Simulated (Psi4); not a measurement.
# Run report: C3H5NO, single-point calculation

The run: single-point calculation of C3H5NO, SMILES COCC#N. Method and program: wB97X-V/def2-SVP, RKS (Psi4 1.11).

The geometry comes from this level: PBE0-D4/def2-TZVP.

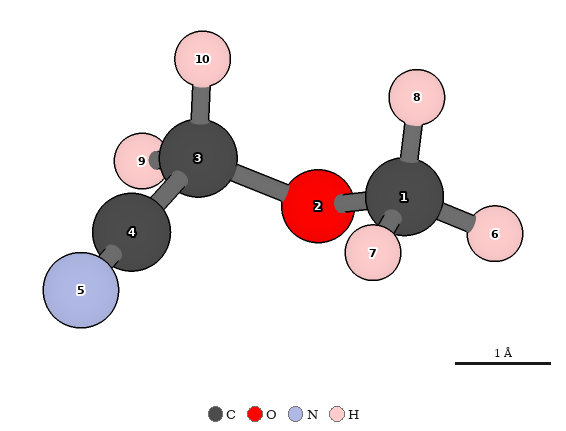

**Figure 1.** The structure (ball-and-stick view, seen at a tilt; atoms are numbered from 1 in the order of the input).

### Input (c3h5no_ase.py)
```python
import numpy as np
from ase.calculators.psi4 import Psi4
from ase import Atoms

mol = Atoms(['C', 'O', 'C', 'C', 'N', 'H', 'H', 'H', 'H', 'H'], positions=[
    [-1.341100, 0.199110, 0.152100],
    [-0.473260, -0.302690, -0.840000],
    [0.797320, -0.604320, -0.357810],
    [1.540660, 0.584770, 0.085690],
    [2.106760, 1.520210, 0.439110],
    [-2.304540, 0.364860, -0.326950],
    [-0.975200, 1.147050, 0.563190],
    [-1.463610, -0.521860, 0.970710],
    [1.353170, -1.076370, -1.170700],
    [0.759830, -1.310760, 0.484670],
])
calc = Psi4(atoms=mol, method='wb97x-v', basis='def2-SVP', memory='2200MB', num_threads=1, charge=0, multiplicity=1, label='psi4-calc')
calc.psi4.set_options({'puream': True, 'e_convergence': 1e-09, 'd_convergence': 1e-08, 'scf_type': 'pk', 'dft_radial_points': 99, 'dft_spherical_points': 590})
mol.calc = calc

print(f'energy: {mol.get_potential_energy():.6f} eV')
```

Run as:
```bash
python c3h5no_ase.py
```

### What the program printed
```
=> Loading Basis Set <=

    Name: DEF2-SVP
    Role: ORBITAL
    Keyword: BASIS

         ---------------------------------------------------------
                                   SCF
                              RKS Reference
                        1 Threads,   2098 MiB Core
         ---------------------------------------------------------

  ==> Geometry <==

    Molecular point group: c1
    Full point group: C1

    Geometry (in Angstrom), charge = 0, multiplicity = 1:

       Center              X                  Y                   Z               Mass
    ------------   -----------------  -----------------  -----------------  -----------------
         C           -1.780912214467    -0.042915883569     0.267561929709    12.000000000000
         O           -0.913072214467    -0.544715883569    -0.724538070291    15.994914619570
         C            0.357507785533    -0.846345883569    -0.242348070291    12.000000000000
         C            1.100847785533     0.342744116431     0.201151929709    12.000000000000
         N            1.666947785533     1.278184116431     0.554571929709    14.003074004430
         H           -2.744352214467     0.122834116431    -0.211488070291     1.007825032230
         H           -1.415012214467     0.905024116431     0.678651929709     1.007825032230
         H           -1.903422214467    -0.763885883569     1.086171929709     1.007825032230
         H            0.913357785533    -1.318395883569    -1.055238070291     1.007825032230
         H            0.320017785533    -1.552785883569     0.600131929709     1.007825032230

  Running in c1 symmetry.

  Rotational constants: A =      0.40429  B =      0.11456  C =      0.09649 [cm^-1]
  Rotational constants: A =  12120.39311  B =   3434.35303  C =   2892.59457 [MHz]
  Nuclear repulsion =  160.882146467237931

  Charge       = 0
  Multiplicity = 1
  Electrons    = 38
  Nalpha       = 19
  Nbeta        = 19

  ==> Algorithm <==

  SCF Algorithm Type is PK.
  DIIS enabled.
  MOM disabled.
  Fractional occupation disabled.
  Guess Type is SAD.
  Energy threshold   = 1.00e-09
  Density threshold  = 1.00e-08
  Integral threshold = 1.00e-12

  ==> Primary Basis <==

  Basis Set: DEF2-SVP
    Blend: DEF2-SVP
    Number of shells: 45
    Number of basis functions: 95
    Number of Cartesian functions: 100
    Spherical Harmonics?: true
    Max angular momentum: 2

  ==> DFT Potential <==

   => LibXC <=

    Version 7.1.2

   => Composite Functional: WB97X-V <=

    wB97X-V Hyb-GGA Exchange-Correlation Functional

    Deriv               =              1
    GGA                 =           TRUE
    Meta                =          FALSE

    Exchange Hybrid     =           TRUE
    MP2 Hybrid          =          FALSE

   => Exchange-Correlation Functionals <=

    1.0000   wB97X-V range-separated functional

   => Exact (HF) Exchange <=

    0.8330            HF,LR [omega = 0.3000]
    0.1670               HF

   => LibXC Density Thresholds  <==

    XC_HYB_GGA_XC_WB97X_V:  1.00E-14

   => VV10 Non-Local Parameters <=

    VV10 B              =     6.0000E+00
    VV10 C              =     1.0000E-02

   => Molecular Quadrature <=

    Radial Scheme          =       TREUTLER
    Pruning Scheme         =           NONE
    Nuclear Scheme         =       TREUTLER

    Blocking Scheme        =         OCTREE
    BS radius alpha        =              1
    Pruning alpha          =              1
    Radial Points          =             99
    Spherical Points       =            590
    Total Points           =         548815
    Total Blocks           =           3918
    Max Points             =            256
    Max Functions          =             94
    Weights Tolerance      =       1.00E-15

  ==> Integral Setup <==

  Using in-core PK algorithm.
   Calculation information:
      Number of atoms:                  10
      Number of AO shells:              45
      Number of primitives:             85
      Number of atomic orbitals:       100
      Number of basis functions:        95

      Integral cutoff                 1.00e-12
      Number of threads:                 1

  Performing in-core PK
  Using 31197240 doubles for integral storage.
  We computed 503714 shell quartets total.
  Whereas there are 536130 unique shell quartets.

  Computing range-separated integrals for PK
  We computed 503714 wK shell quartets total.
  Whereas there are 536130 wK unique shell quartets.

  ==> DiskJK: Disk-Based J/K Matrices <==

    J tasked:                  Yes
    K tasked:                  Yes
    wK tasked:                 Yes
    Omega:               3.000E-01
    Memory [MiB]:              621
    Schwarz Cutoff:          1E-12

  Cached 50.0% of DFT collocation blocks in 0.611 [GiB].

  Minimum eigenvalue in the overlap matrix is 1.0176741569E-03.
  Reciprocal condition number of the overlap matrix is 1.7900603493E-04.
    Using symmetric orthogonalization.

  ==> Pre-Iterations <==

  SCF Guess: Superposition of Atomic Densities via on-the-fly atomic UHF (no occupation information).

   -------------------------
    Irrep   Nso     Nmo
   -------------------------
     A         95      95
   -------------------------
    Total      95      95
   -------------------------

  ==> Iterations <==

                        Total Energy        Delta E     RMS |[F,P]|

   @RKS iter SAD:  -246.09182605615862   -2.46092e+02   0.00000e+00
   @RKS iter   1:  -246.85642253108378   -7.64596e-01   5.60926e-03 DIIS/ADIIS
   @RKS iter   2:  -246.86369249570967   -7.26996e-03   5.97133e-03 DIIS/ADIIS
   @RKS iter   3:  -246.99192072738811   -1.28228e-01   1.13763e-03 DIIS/ADIIS
   @RKS iter   4:  -246.99711559246762   -5.19487e-03   2.86094e-04 DIIS/ADIIS
   @RKS iter   5:  -246.99744622465141   -3.30632e-04   1.15648e-04 DIIS/ADIIS
   @RKS iter   6:  -246.99749748726754   -5.12626e-05   2.76462e-05 DIIS
   @RKS iter   7:  -246.99750077055606   -3.28329e-06   5.13199e-06 DIIS
   @RKS iter   8:  -246.99750097639000   -2.05834e-07   1.53345e-06 DIIS
   @RKS iter   9:  -246.99750099523641   -1.88464e-08   3.51984e-07 DIIS
   @RKS iter  10:  -246.99750099652573   -1.28932e-09   1.32895e-07 DIIS
   @RKS iter  11:  -246.99750099675381   -2.28084e-10   4.49433e-08 DIIS
   @RKS iter  12:  -246.99750099679218   -3.83693e-11   1.30414e-08 DIIS
   @RKS iter  13:  -246.99750099679545   -3.26850e-12   3.06220e-09 DIIS
  Energy and wave function converged.

  ==> Post-Iterations <==

   Electrons on quadrature grid:
      Ntotal   =   37.9999990584 ; deviation = -9.416e-07

    Orbital Energies [Eh]
    ---------------------

    Doubly Occupied:

       1A    -19.249409     2A    -14.427648     3A    -10.385118
       4A    -10.341773     5A    -10.325054     6A     -1.192329
       7A     -1.035868     8A     -0.898414     9A     -0.804784
      10A     -0.661479    11A     -0.631819    12A     -0.629146
      13A     -0.553505    14A     -0.525825    15A     -0.482939
      16A     -0.468348    17A     -0.452800    18A     -0.433927
      19A     -0.396473

    Virtual:

      20A      0.100422    21A      0.124416    22A      0.142571
      23A      0.176870    24A      0.200985    25A      0.216840
      26A      0.222542    27A      0.244780    28A      0.284780
      29A      0.346331    30A      0.366081    31A      0.525633
      32A      0.548378    33A      0.552311    34A      0.582388
      35A      0.634666    36A      0.659197    37A      0.674354
      38A      0.710289    39A      0.718900    40A      0.726900
      41A      0.755912    42A      0.763536    43A      0.770451
      44A      0.787738    45A      0.794516    46A      0.911516
      47A      0.956641    48A      0.968567    49A      1.025252
      50A      1.112528    51A      1.158406    52A      1.178204
      53A      1.252808    54A      1.303826    55A      1.321407
      56A      1.377039    57A      1.510080    58A      1.573628
      59A      1.627263    60A      1.631669    61A      1.677390
      62A      1.721925    63A      1.739844    64A      1.809430
      65A      1.837717    66A      1.868233    67A      1.878873
      68A      1.913326    69A      1.950903    70A      1.982835
      71A      2.006647    72A      2.067996    73A      2.109342
      74A      2.263113    75A      2.276634    76A      2.319757
      77A      2.364369    78A      2.375977    79A      2.430409
      80A      2.451628    81A      2.500078    82A      2.771762
      83A      2.783184    84A      2.860598    85A      2.884934
      86A      2.951028    87A      2.968325    88A      3.052808
      89A      3.095688    90A      3.176982    91A      3.220129
      92A      3.253835    93A      3.434768    94A      3.582899
      95A      3.611670

    Final Occupation by Irrep:
              A
    DOCC [    19 ]
    NA   [    19 ]
    NB   [    19 ]

  @RKS Final Energy:  -246.99750099679545

   => Energetics <=

    Nuclear Repulsion Energy =            160.8821464672379307
    One-Electron Energy =                -652.4670600417944115
    Two-Electron Energy =                 267.7289401694953881
    DFT Exchange-Correlation Energy =     -23.2924217378284411
    Empirical Dispersion Energy =           0.0000000000000000
    VV10 Nonlocal Energy =                  0.1508941460940781
    Total Energy =                       -246.9975009967954520

Computation Completed

Properties will be evaluated at   0.000000,   0.000000,   0.000000 [a0]

Properties computed using the SCF density matrix

 Multipole Moments:

 ------------------------------------------------------------------------------------
     Multipole            Electronic (a.u.)      Nuclear  (a.u.)        Total (a.u.)
 ------------------------------------------------------------------------------------

 L = 1.  Multiply by 2.5417464519 to convert [e a0] to [Debye]
 Dipole X            :          3.8688756           -4.5366545           -0.6677788
 Dipole Y            :          1.4757461           -2.4505091           -0.9747630
 Dipole Z            :         -0.9007382            1.0244646            0.1237264
 Magnitude           :                                                    1.1880235

 ------------------------------------------------------------------------------------

	total time  =        209 seconds =       3.48 minutes
```

### Standard output
```
energy: -6721.144347 eV
```

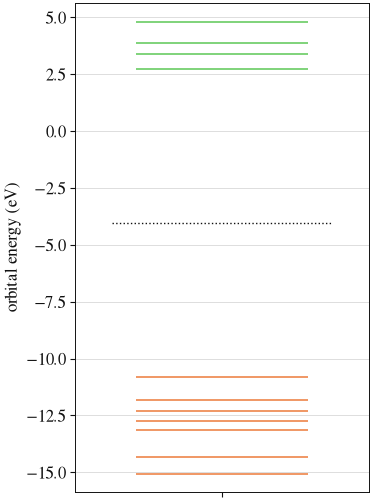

**Figure 2.** Orbital energies near the frontier; the dotted line parts filled from empty levels, and levels within 0.02 eV of each other stand side by side. Highest filled −10.79 eV, lowest empty 2.73 eV, 13.52 eV apart.

### Key numbers

| quantity | value |
| --- | --- |
| outcome | converged |
| total energy | −246.997501 hartree |
| basis functions | 95 |
| HOMO | −10.79 eV |
| LUMO | 2.73 eV |
| dipole moment | 3.02 D |
| hardware | 1 thread of AMD EPYC (Zen 3), 176 GiB of memory available, shared host |
| wall time | 3.5 min |
| peak memory | 1.1 GiB |
